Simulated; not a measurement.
Single-point calculation, with input and output: YbPb

System: YbPb (2 atoms in the cell).
Method: DFT PBE, scalar-relativistic, plane waves, PAW, no spin polarisation.

Figures and captions count atoms from 1; the log counts them from 0 in places.

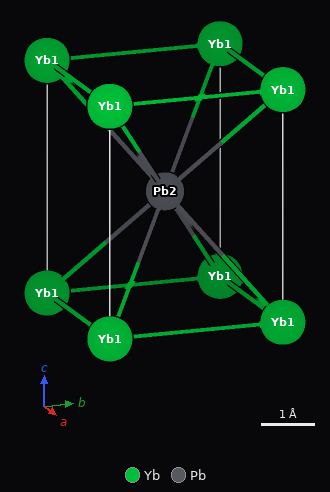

Figure 1. The structure as given in the input (ball-and-stick view of the cell of the calculation, seen slightly off an axis; atoms are numbered from 1 in the order of the input).

**The input**
```yaml
crystal:
  lattice:
    - [3.5256565426, 0.0, 0.0]
    - [0.0, 3.5256565426, 0.0]
    - [0.0, 0.0, 4.621128397]
  atoms:
    - { symbol: Yb, position: [0.0, 0.0, 0.0] }
    - { symbol: Pb, position: [0.5, 0.5, 0.5] }
basis:
  ecutwfc: 420
  ecutrho_ratio: 4
kpoints:
  mp_grid: { grid: [8, 8, 6] }
hamiltonian:
  xc: pbe
scf:
  occupations: { method: gaussian, width: 0.05 }
output:
  forces: true
  stress: true
  eigenvalues: true
```

Machine: 4 threads of Arm Neoverse V1, 24 GiB of memory available, shared host.

Command:
```bash
dft run input.yaml --threads 4 --pin off --max-ram 6144MiB --backend cpu --events-out ev --progress --plain --runs-dir out
```

**Output**
```
Engine: dft, aarch64-unknown-linux-gnu
Pseudopotentials: kind: paw
Pseudopotential: Yb, paw, valence charge 24, recommended cutoff 420 eV (normal), Yb.paw
Pseudopotential: Pb, paw, valence charge 14, recommended cutoff 420 eV (normal), Pb.paw
Functional definition: PBE
  parameter kappa = 0.804
  parameter beta = 0.06672455060314922
  exchange = pbe_x(kappa = kappa, mu = beta*pi^2/3)
  correlation = pbe_c(beta = beta)
Crystal: 2 atoms, lattice volume = 57.442 Å³
Basis set: ecut = 420 eV, 1155 PW (Γ), exchange–correlation on 48×48×64 points (8 copies of the dense FFT grid, shifted against one another)
Bands: 23, of which v1, the nominal top of the filled ones, is band 19 counted from 1 (18 counted from 0)
Symmetry: 16 space group operations
Space group: P4/mmm (ITA 123), of the structure as read, at distance tolerance 3.9e-5 Å
k-points: 60 of 384
Non-local potential: Yb, projectors of the file, l = 0: 3, l = 1: 2, l = 2: 2, l = 3: 3
Non-local potential: Pb, projectors of the file, l = 0: 2, l = 1: 2, l = 2: 2, l = 3: 2
PAW form: soft (Blöchl's): semilocal exchange-correlation on the pseudo side does not see the compensation charge
PAW one-centre angular grid: Yb, 590 points (default); XC on 64 Gauss nodes
PAW one-centre angular grid: Pb, 590 points (default); XC on 64 Gauss nodes
Initial density: superposition of atomic densities (neutral atoms: chi_scale 0, normalization atom), corrected by the library's trained network
Initial wavefunctions: pseudopotential atomic-orbital guess
Functional: x = pbe(κ = 0.804, μ = 0.2195149727645171), c = pbe(β = 0.06672455060314922)
SCF iter   1: F=—  HF=-25702.398364 eV  |F-HF|=—  |Δ(HF+E_count)|=         —  Δρ=9.08e-3  dr2=4.61e-2  ethr=1.77e-3  ⟨swp⟩=5.6  Hψ=6108  notcnv=0
preconditioner: auto → Kerker (q_TF=auto, 2.547 Å⁻¹)  [metal: Δε(μ)=0.050 eV  Ē_g=11.988 eV  σ=0.050 eV  W_gap=0.49  n_scr=18 (ndim 8)  ℏωp=29.4 eV  f_vac=0.000  D(μ)=1.19/eV (n_scr^D=6)]
SCF iter   2: F=—  HF=-25702.389301 eV  |F-HF|=—  |Δ(HF+E_count)|=   9.06e-3  Δρ=3.10e-3  dr2=7.09e-3  ethr=1.21e-4  ⟨swp⟩=2.1  Hψ=2989  notcnv=0  defer=3
SCF iter   3: F=—  HF=-25702.387587 eV  |F-HF|=—  |Δ(HF+E_count)|=   1.71e-3  Δρ=1.75e-3  dr2=2.94e-3  ethr=1.87e-5  ⟨swp⟩=1.1  Hψ=1455  notcnv=0  defer=3
SCF iter   4: F=—  HF=-25702.386912 eV  |F-HF|=—  |Δ(HF+E_count)|=   6.74e-4  Δρ=2.61e-4  dr2=8.24e-5  ethr=7.74e-6  ⟨swp⟩=2.0  Hψ=1932  notcnv=0  defer=3
SCF iter   5: F=—  HF=-25702.386973 eV  |F-HF|=—  |Δ(HF+E_count)|=   6.04e-5  Δρ=1.63e-4  dr2=1.94e-5  ethr=2.17e-7  ⟨swp⟩=2.2  Hψ=2501  notcnv=0  defer=3
SCF iter   6: F=—  HF=-25702.386954 eV  |F-HF|=—  |Δ(HF+E_count)|=   1.93e-5  Δρ=6.90e-5  dr2=2.84e-6  ethr=5.12e-8  ⟨swp⟩=2.0  Hψ=2515  notcnv=0  defer=3
SCF iter   7: F=—  HF=-25702.386952 eV  |F-HF|=—  |Δ(HF+E_count)|=   1.59e-6  Δρ=2.10e-5  dr2=2.30e-7  ethr=7.47e-9  ⟨swp⟩=2.0  Hψ=2515  notcnv=0  defer=3
SCF iter   8: F=-25702.386952 eV  HF=-25702.386952 eV  |F-HF|=2.66e-10  |Δ(HF+E_count)|=   2.24e-8  Δρ=3.58e-6  dr2=9.08e-9  ethr=2.63e-10  ⟨swp⟩=7.5  Hψ=7264  notcnv=0
SCF 1 converged in 8 iterations: F = -25702.386952 eV  dr2 = 9.08e-9
  greatest PAW one-centre occupation: 0.996 electrons in one spin orbital (limit 2), on the Yb atom at site 0 (counted from 0), in its partial waves of l = 0
SCF converged after 8 iterations
Free energy (F): -25702.386952 eV
Harris-Foulkes:  -25702.386952 eV  (|F-HF|=2.66e-10)
Internal energy: -25702.385106 eV  (E = F + TS)
E sigma→0 (E₀):  -25702.386029 eV
Entropy (-TS):   -0.001846 eV (-0.923 meV/atom)
Fermi energy:    12.707880 eV
--- Per-component energies (eV) ---
  E_band       = 38.766724
  E_kinetic    = 646.978880
  E_local      = -7098.769124  (includes V_loc(G=0)·N_el)
  E_nonlocal   = 899.829261
  E_hartree    = 3075.347349
  E_xc         = -384.389797
  E_vxc        = -336.586991  (∫ρ·V_xc dr)
  E_paw        = -17762.729259  (= ΣΔE_a)
  E_vpaw       = -223.384728  (= ΣTr[D̂ρ^β])
  E_aug_tail   = 0.000051  (compensation charges beyond the density's cutoff)
  E_ewald      = -5078.652467
  E_smearing   = -0.001846  (= −TS)
  E_closure    = -0.000000  (closes the sum)
  Σ components = -25702.386952   (vs F -25702.386952, Δ=0.00e0)
--- Forces (eV/Å), atoms counted from 1 ---
  atom   1  Yb    -0.00000000     0.00000000     0.00000000
  atom   2  Pb     0.00000000     0.00000000     0.00000000
  max |Σ_I F_I| component: 1.74e-29 eV/Å
--- Stress (GPa, compression-positive) ---
        0.973831       0.000000       0.000000
        0.000000       0.973831       0.000000
        0.000000       0.000000       0.113794
  P = ⅓ Tr σ = 0.6872 GPa (6.872 kbar)
--- Band table (eV; the first three rows and the last of 60) ---
  k-point 0: bands = ["-38.9042", "-11.2882", "-11.1842", "-11.1842", "-4.1324", "-3.9553", "-3.8792", "-3.8774", "-3.8774", "2.3803", "11.7426", "11.9361", "12.2775", "12.3029", "12.3029", "12.3438", "12.3491", "12.3491", "12.6462", "13.5699", "16.2508", "16.2508", "16.4875"]
  k-point 1: bands = ["-38.9041", "-11.2958", "-11.1844", "-11.1844", "-4.1320", "-3.9495", "-3.8791", "-3.8759", "-3.8759", "2.5460", "9.9581", "12.2762", "12.3054", "12.3054", "12.3225", "12.3443", "12.3575", "12.3575", "13.5878", "13.9165", "15.6276", "15.6276", "17.1960"]
  k-point 2: bands = ["-38.9040", "-11.3111", "-11.1848", "-11.1848", "-4.1310", "-3.9381", "-3.8788", "-3.8729", "-3.8729", "2.9374", "8.3999", "12.2736", "12.3094", "12.3094", "12.3283", "12.3453", "12.3774", "12.3774", "13.6244", "14.9870", "14.9870", "15.1371", "18.8032"]
  k-point 59: bands = ["-38.8818", "-11.4489", "-11.4489", "-11.2414", "-4.0433", "-3.9476", "-3.9476", "-3.7886", "-3.7507", "6.2087", "10.2039", "10.2039", "10.5566", "12.3061", "12.3061", "12.3539", "12.3539", "12.3689", "12.3755", "12.3820", "16.2056", "16.5156", "16.5893"]
```

**Summary**

```tsv
quantity	value
outcome	converged
space group (tolerance 0.01 Å)	P4/mmm (123)
electrons treated	38
free energy	−25702.3870 eV
Fermi energy	12.708 eV
gap on the k-point mesh	none (metallic)
pressure	0.69 GPa
largest force (length of the vector)	under 0.001 eV/Å
wall time	1.8 s (CPU time 6.1 s)
peak memory	0.4 GiB
```

Spin–orbit coupling is left out, which matters for Pb.
